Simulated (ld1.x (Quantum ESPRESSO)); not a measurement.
**Ce: generating and testing a PAW potential**

Task: generate the file, and judge it by its errors in other configurations, its logarithmic derivatives, its ghosts and its cutoff.

Program: ld1.x (Quantum ESPRESSO) 7.5. Reference atom: PBE, scalar-relativistic, spherical and spin-unpolarised. All values are calculated.

**1. The atom and the settings**

The settings as typed:

```json
{
  "element": "cerium (Ce, Z = 58)",
  "type": "PAW",
  "frozen core": "[Kr] 4d10",
  "valence charge": "12",
  "reference configuration": "4f2 5s2 5p6 5d0 6s2 6p0",
  "partial waves": "5s (bound): rcut 2.30, rcutus 2.45 bohr; 6s (bound): rcut 2.30, rcutus 2.45 bohr; 5p (bound): rcut 2.50, rcutus 2.65 bohr; 6p (bound, empty): rcut 2.50, rcutus 2.65 bohr; 5d (bound, empty): rcut 3.15, rcutus 4.10 bohr; 5d channel at 0.5 Ry: rcut 3.15, rcutus 4.10 bohr; 4f (bound): rcut 1.35, rcutus 1.55 bohr; 4f channel at 0.65 Ry: rcut 1.35, rcutus 1.55 bohr",
  "local potential": "all-electron potential smoothed inside 2.60 bohr (lloc = -1)",
  "core correction": "Bessel-smoothed model core inside 1.05 bohr",
  "augmentation charge": "PSQ, inside the norm-conserving radii"
}
```

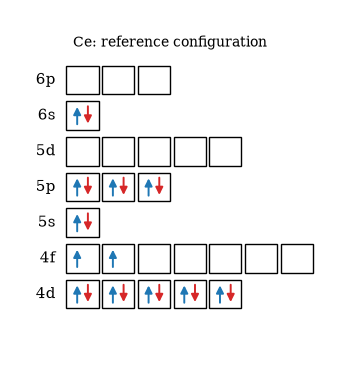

The outer shells as boxes. The arrows follow Hund's rule for the drawing; the calculation itself is spin-unpolarised.

An earlier all-electron run gives the scale for the radii.

All-electron outer shells of the reference configuration (PBE, scalar-relativistic, ld1.x):

| shell | level (eV) | outermost node (bohr) | outermost maximum (bohr) |
| --- | --- | --- | --- |
| 4p | -204.41 | 0.33 | 0.62 |
| 4d | -104.18 | 0.31 | 0.66 |
| 5s | -37.54 | 0.76 | 1.39 |
| 5p | -20.80 | 0.81 | 1.57 |
| 6s | -3.42 | 1.86 | 3.91 |
| 5d | -2.12 | 0.93 | 2.32 |
| 6p | -1.26 | 2.23 | 5.15 |
| 4f | -0.63 | – | 0.72 |

**2. Generation**

Contents of Ce.in:

```
 &input
   title='Ce', zed=58., rel=1, dft='PBE', iswitch=3,
   config='[Xe] 4f2 5d0 6s2 6p0',
   nld=4, rlderiv=4.45, eminld=-5.0, emaxld=5.0, deld=0.02
 /
 &inputp
   pseudotype=3, lpaw=.true., tm=.true., lloc=-1, rcloc=2.60,
   nlcc=.true., new_core_ps=.true., rcore=1.05,
   which_augfun='PSQ', rmatch_augfun_nc=.true.,
   file_pseudopw='Ce.UPF', file_wfcaegen='ae.wfc', file_wfcncgen='nc.wfc', file_beta='beta', file_chi='chi', file_wfcusgen='us.wfc'
 /
8
5S  1  0   2.00   0.00  2.30  2.45  0.0
6S  2  0   2.00   0.00  2.30  2.45  0.0
5P  2  1   6.00   0.00  2.50  2.65  0.0
6P  3  1   0.00   0.00  2.50  2.65  0.0
5D  3  2   0.00   0.00  3.15  4.10  0.0
5D  3  2   0.00   0.50  3.15  4.10  0.0
4F  4  3   2.00   0.00  1.35  1.55  0.0
4F  4  3   0.00   0.65  1.35  1.55  0.0
 &test
   configts(1)='4f2 5s2 5p6 5d0 6s2 6p0'
 /
```

The run is started by

```
$ ld1.x < Ce.in > Ce.out
```

What the program wrote to Ce.out (without the banner and most projector matrices):

```text
     Program LD1 v.7.5
     --------------------------- All-electron run ----------------------------

     Ce
     scalar relativistic calculation

     atomic number is 58.00
     dft =PBE   lsd =0 sic =0 latt =0  beta=0.20 tr2=1.0E-14
     Exchange-correlation= PBE
                           (   1   4   3   4   0   0   0)
     mesh =1255 r(mesh) = 100.94310 a.u. xmin = -7.00 dx = 0.01250
     1 Ry =  13.60569312 eV, c = 137.03599908

     n l     nl                  e(Ry)          e(Ha)          e(eV)
     1 0     1S 1( 2.00)     -2959.4536     -1479.7268    -40265.4175
     2 0     2S 1( 2.00)      -473.4487      -236.7244     -6441.5978
     2 1     2P 1( 6.00)      -423.9615      -211.9808     -5768.2904
     3 0     3S 1( 2.00)      -101.5111       -50.7555     -1381.1288
     3 1     3P 1( 6.00)       -85.7741       -42.8870     -1167.0156
     4 0     4S 1( 2.00)       -20.1476       -10.0738      -274.1219
     4 1     4P 1( 6.00)       -15.0238        -7.5119      -204.4097
     3 2     3D 1(10.00)       -63.4321       -31.7160      -863.0372
     5 0     5S 1( 2.00)        -2.7588        -1.3794       -37.5356
     5 1     5P 1( 6.00)        -1.5291        -0.7645       -20.8044
     4 2     4D 1(10.00)        -7.6571        -3.8285      -104.1795
     4 3     4F 1( 2.00)        -0.0460        -0.0230        -0.6255
     5 2     5D 1( 0.00)        -0.1555        -0.0778        -2.1160
     6 0     6S 1( 2.00)        -0.2515        -0.1258        -3.4221
     6 1     6P 1( 0.00)        -0.0926        -0.0463        -1.2599

     final scf error:  4.3E-15 reached in  32 iterations

     Etot =  -17720.943238 Ry,   -8860.471619 Ha, -241105.715550 eV

     Ekin =   18783.221187 Ry,    9391.610593 Ha,  255558.743330 eV
     Encl =  -42950.501012 Ry,  -21475.250506 Ha, -584371.336246 eV
     Eh   =    6865.358458 Ry,    3432.679229 Ha,   93407.960362 eV
     Exc  =    -419.021872 Ry,    -209.510936 Ha,   -5701.082996 eV

     normalization and overlap integrals

     s(1S/1S) =  1.000000  <r> =   0.0246  <r2> =    0.0008  r(max) =   0.0158
     s(2S/2S) =  1.000000  <r> =   0.1052  <r2> =    0.0131  r(max) =   0.0887
     s(2P/2P) =  1.000000  <r> =   0.0924  <r2> =    0.0104  r(max) =   0.0717
     s(3S/3S) =  1.000000  <r> =   0.2786  <r2> =    0.0887  r(max) =   0.2534
     s(3P/3P) =  1.000000  <r> =   0.2767  <r2> =    0.0887  r(max) =   0.2502
     s(4S/4S) =  1.000000  <r> =   0.6385  <r2> =    0.4599  r(max) =   0.5928
     s(4P/4P) =  1.000000  <r> =   0.6767  <r2> =    0.5207  r(max) =   0.6232
     s(3D/3D) =  1.000000  <r> =   0.2535  <r2> =    0.0758  r(max) =   0.2049
     s(5S/5S) =  1.000000  <r> =   1.5454  <r2> =    2.6854  r(max) =   1.3869
     s(5P/5P) =  1.000000  <r> =   1.8089  <r2> =    3.7174  r(max) =   1.5715
     s(4D/4D) =  1.000000  <r> =   0.7491  <r2> =    0.6514  r(max) =   0.6551
     s(4F/4F) =  1.000005  <r> =   1.3320  <r2> =    2.7383  r(max) =   0.7240
     s(5D/5D) =  1.000000  <r> =   3.3485  <r2> =   13.8320  r(max) =   2.3153
     s(6S/6S) =  1.000000  <r> =   4.5674  <r2> =   23.6325  r(max) =   3.9140
     s(6P/6P) =  1.000000  <r> =   6.2289  <r2> =   44.4188  r(max) =   5.1529

     ------------------------ End of All-electron run ------------------------

     --------------------- Generating PAW atomic setup --------------------

      Generating local potential from pseudized AE potential:
      Matching radius rcloc =   2.6000

      Local pseudo, rcloc= 2.624 Estimated cut-off energy=     3.64 Ry

      Computing core charge for nlcc:

       r > 1.05 : true rho core
      Core charge pseudized with two Bessel functions
      Integrated core pseudo-charge :  23.20
      Wfc-us  5S rcutus= 2.434  Estimated cut-off energy=     9.28 Ry
      Wfc-us  6S rcutus= 2.434  Estimated cut-off energy=    18.58 Ry
      Wfc-us  5P rcutus= 2.624  Estimated cut-off energy=    12.23 Ry
      Wfc-us  6P rcutus= 2.624  Estimated cut-off energy=    21.87 Ry
      Wfc-us  5D rcutus= 4.115  Estimated cut-off energy=     6.83 Ry
      Wfc-us  5D rcutus= 4.115  Estimated cut-off energy=    12.57 Ry
      Wfc-us  4F rcutus= 1.552  Estimated cut-off energy=    65.18 Ry
      Wfc-us  4F rcutus= 1.552  Estimated cut-off energy=    73.12 Ry

     Required augmentation: PSQ   radius:    4.100000
      Problem with multipole  5  2:  6  2 l3=  4     -0.0000126
      Problem with multipole  6  2:  6  2 l3=  4     -0.0000513

     Q pseudized with Bessel functions
     Expected ecutrho=     328.8938 due to l1=  3   l2=  3

     Estimated PAW energy = -481.526363 Ryd

     The PAW screened D coefficients
     3.44627     1.61173     0.00000     0.00000     0.00000     0.00000
     0.00000     0.00000
     1.61173     0.64403     0.00000     0.00000     0.00000     0.00000
     0.00000     0.00000
     0.00000     0.00000     0.20445     0.22198     0.00000     0.00000
     0.00000     0.00000
     0.00000     0.00000     0.22198     0.05735     0.00000     0.00000
     0.00000     0.00000
     0.00000     0.00000     0.00000     0.00000    -0.08654     0.11135
     0.00000     0.00000
     0.00000     0.00000     0.00000     0.00000     0.11135    -0.15699
     0.00000     0.00000
     0.00000     0.00000     0.00000     0.00000     0.00000     0.00000
    -2.80263    -1.51131
     0.00000     0.00000     0.00000     0.00000     0.00000     0.00000
    -1.51131    -0.81679

     The PAW descreened D coefficients (US)
    -0.29133    -0.38709     0.00000     0.00000     0.00000     0.00000
     0.00000     0.00000
    -0.38709    -0.30322     0.00000     0.00000     0.00000     0.00000
     0.00000     0.00000
     0.00000     0.00000     0.17345    -0.26666     0.00000     0.00000
     0.00000     0.00000
     0.00000     0.00000    -0.26666    -0.21683     0.00000     0.00000
     0.00000     0.00000
     0.00000     0.00000     0.00000     0.00000     0.60758     0.62105
     0.00000     0.00000
     0.00000     0.00000     0.00000     0.00000     0.62105    -0.04705
     0.00000     0.00000
     0.00000     0.00000     0.00000     0.00000     0.00000     0.00000
     0.03341     0.33053
     0.00000     0.00000     0.00000     0.00000     0.00000     0.00000
     0.33053     0.37864

     ------------------- End of pseudopotential generation -------------------

     [... the all-electron block is printed once more ...]


     Computing logarithmic derivative in   4.46302
     Computing logarithmic derivative in   4.46302
     Computing the partial wave expansion
     R is outside the sphere for l=    0 j= 0.00
     R is outside the sphere for l=    0 j= 0.00
     R is outside the sphere for l=    1 j= 0.00
     R is outside the sphere for l=    1 j= 0.00
     R is outside the sphere for l=    2 j= 0.00
     R is outside the sphere for l=    2 j= 0.00
     R is outside the sphere for l=    3 j= 0.00
     R is outside the sphere for l=    3 j= 0.00

     ---------------------- Testing the pseudopotential ----------------------

     Ce
     scalar relativistic calculation

     atomic number is 58.00   valence charge is 12.00
     dft = SLA  PW   PBX  PBC   lsd =0 sic =0 latt =0  beta=0.20 tr2=1.0E-14
     mesh =1255 r(mesh) = 100.94310 xmin = -7.00 dx = 0.01250

     n l     nl             e AE (Ry)        e PS (Ry)    De AE-PS (Ry)
     4 3     4F   1( 2.00)       -0.04597       -0.04618        0.00021
     1 0     5S   1( 2.00)       -2.75882       -2.75901        0.00020
     2 1     5P   1( 6.00)       -1.52909       -1.52928        0.00018
     3 2     5D   1( 0.00)       -0.15552       -0.15565        0.00012
     2 0     6S   1( 2.00)       -0.25152       -0.25161        0.00009
     3 1     6P   1( 0.00)       -0.09260       -0.09268        0.00009

     eps = 1.9E-15  iter =  9

     Etot =  -17720.943238 Ry,   -8860.471619 Ha, -241105.715550 eV
     Etotps =  -481.526369 Ry,    -240.763185 Ha,   -6551.500009 eV

     Ekin =     145.465544 Ry,      72.732772 Ha,    1979.159545 eV
     Encl =    -273.189024 Ry,    -136.594512 Ha,   -3716.926024 eV
     Ehrt =      65.218749 Ry,      32.609374 Ha,     887.346280 eV
     Ecxc =    -419.021637 Ry,    -209.510819 Ha,   -5701.079810 eV
     (Ecc =     -68.355334 Ry,     -34.177667 Ha,    -930.021702 eV)

     ---------------------- End of pseudopotential test ----------------------
```

Run time: 1.4 s. Hardware: 1 thread of Neoverse-V2, shared host. (Generation and the later configuration tests together.)

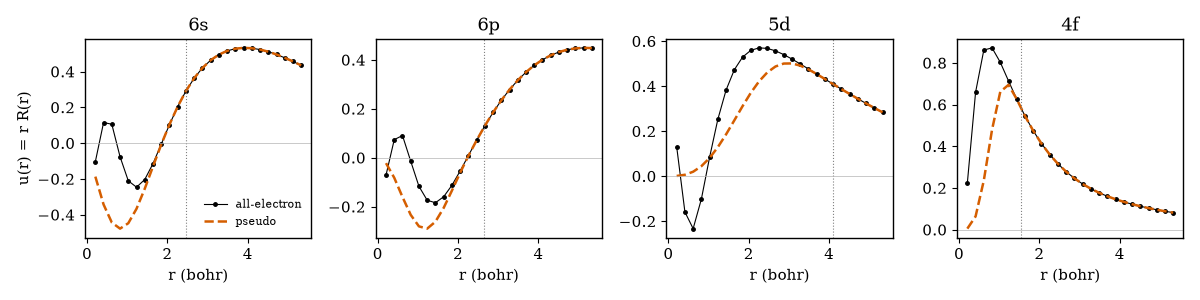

All-electron and pseudo partial waves (6s, 6p, 5d, 4f), with the matching radii dotted. The curves join 26 sampled radii, too few to resolve the innermost nodes.

**3. Testing the new file in other configurations**

Contents of Ce.test.in:

```
 &input
   title='Ce', zed=58., rel=1, dft='PBE', iswitch=2,
   config='[Xe] 4f2 5d0 6s2 6p0'
 /
 &test
   file_pseudo='Ce.UPF', nconf=8,
   configts(1)='4f2 5s2 5p6 5d0 6s2 6p0',
   configts(2)='4f1 5s2 5p6 5d1 6s2 6p0',
   configts(3)='4f1 5s2 5p6 5d1 6s1 6p0',
   configts(4)='4f1 5s2 5p6 5d1 6s0 6p0',
   configts(5)='4f1 5s2 5p6 5d0 6s2 6p0',
   configts(6)='4f1 5s2 5p6 5d1 6s0 6p2',
   configts(7)='4f1 5s2 5p6 5d1 6s1 6p1',
   configts(8)='4f0 5s2 5p6 5d2 6s1 6p0'
 /
```

The run is started by

```
$ ld1.x < Ce.test.in > Ce.test.out
```

Ce.test.out, the pseudopotential blocks:

```text
     ---------------------- Testing the pseudopotential ----------------------

     Ce
     scalar relativistic calculation

     atomic number is 58.00   valence charge is 12.00
     dft =SLA  PW   PBX  PBC   lsd =0 sic =0 latt =0  beta=0.20 tr2=1.0E-14
     mesh =1255 r(mesh) = 100.94310 xmin = -7.00 dx = 0.01250

     n l     nl             e AE (Ry)        e PS (Ry)    De AE-PS (Ry)
     4 3     4F   1( 2.00)       -0.04597       -0.04618        0.00021
     1 0     5S   1( 2.00)       -2.75882       -2.75901        0.00020
     2 1     5P   1( 6.00)       -1.52909       -1.52928        0.00018
     3 2     5D   1( 0.00)       -0.15552       -0.15565        0.00012
     2 0     6S   1( 2.00)       -0.25152       -0.25161        0.00009
     3 1     6P   1( 0.00)       -0.09260       -0.09268        0.00009

     eps = 1.9E-15  iter =  9

     Etot =  -17720.943238 Ry,   -8860.471619 Ha, -241105.715550 eV
     Etotps =  -481.526369 Ry,    -240.763185 Ha,   -6551.500010 eV

     Ekin =     145.465544 Ry,      72.732772 Ha,    1979.159545 eV
     Encl =    -273.189024 Ry,    -136.594512 Ha,   -3716.926024 eV
     Ehrt =      65.218749 Ry,      32.609374 Ha,     887.346280 eV
     Ecxc =    -419.021637 Ry,    -209.510819 Ha,   -5701.079810 eV
     (Ecc =     -68.355334 Ry,     -34.177667 Ha,    -930.021702 eV)

     ---------------------- End of pseudopotential test ----------------------
```

7 tests gave no usable energy difference (4f1 5s2 5p6 5d1 6s2 6p0; 4f1 5s2 5p6 5d1 6s1 6p0; 4f1 5s2 5p6 5d1 6s0 6p0; 4f1 5s2 5p6 5d0 6s2 6p0; others); the test run stopped with "negative rho".

**4. Scattering by logarithmic derivatives**

Taken from the files of the generation run. The phase is arctan(r·u′/u) with u = r·R, unwrapped, with energies in Ry. A pole is an energy at which the radial function vanishes at the test radius. The pseudo phase is shifted by a multiple of π to meet the all-electron one at the reference energy. Levels narrower than the energy grid can be missing from the poles. Left out: s, p, d, where the overlap operator is not positive , so their phases aren't trusted. The last column is the largest difference on the grid between −1 and +1 Ry.

| channel | radius (bohr) | reference (Ry) | poles AE | poles PS | window around the reference with phases within 0.05 rad (Ry) | largest difference near zero (rad) |
| --- | --- | --- | --- | --- | --- | --- |
| f | 4.46 | -0.05 | -0.03, 1.51, 3.97 | -0.03, 1.51, 4.03 | below 2.5 | 0.015 |

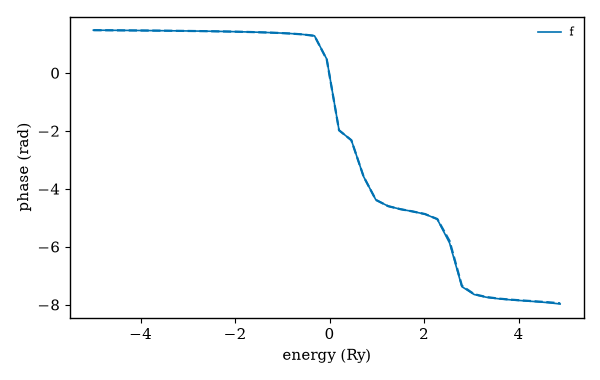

All-electron (solid) and pseudo (dashed) phases against energy.

**5. Cutoff and ghost test in a Bessel basis**

A separate test, outside the generator: the pseudo-atom's Hamiltonian at the reference potential is diagonalised in spherical Bessel functions j_l(qr) that vanish at 20 bohr, with q² up to the cutoff.

No cutoffs are read. The overlap operator is not positive in s, p, d (lowest eigenvalue -5.341), so the test is not defined there. The ghost test is not conclusive.

**6. Results**

| quantity | value |
| --- | --- |
| cutoffs | not determined |
| bound ghosts | not determined |
| configuration tests | no usable energy difference |
| largest phase difference near zero energy, channels read | 0.015 rad |
| lowest eigenvalue of the overlap (Bessel basis) | -5.341 (d) |
| density cutoff estimated by the generator | 329 Ry |

In words: The overlap operator is not positive definite in s, p, d, so a plane-wave run would break down once the basis is large enough. The test run broke off, so later configurations gave nothing; no test gave an energy difference. No cutoffs are read. Ghosts could not be judged. Near zero energy the phases of the channels with partial waves that could be evaluated agree within 0.015 rad.
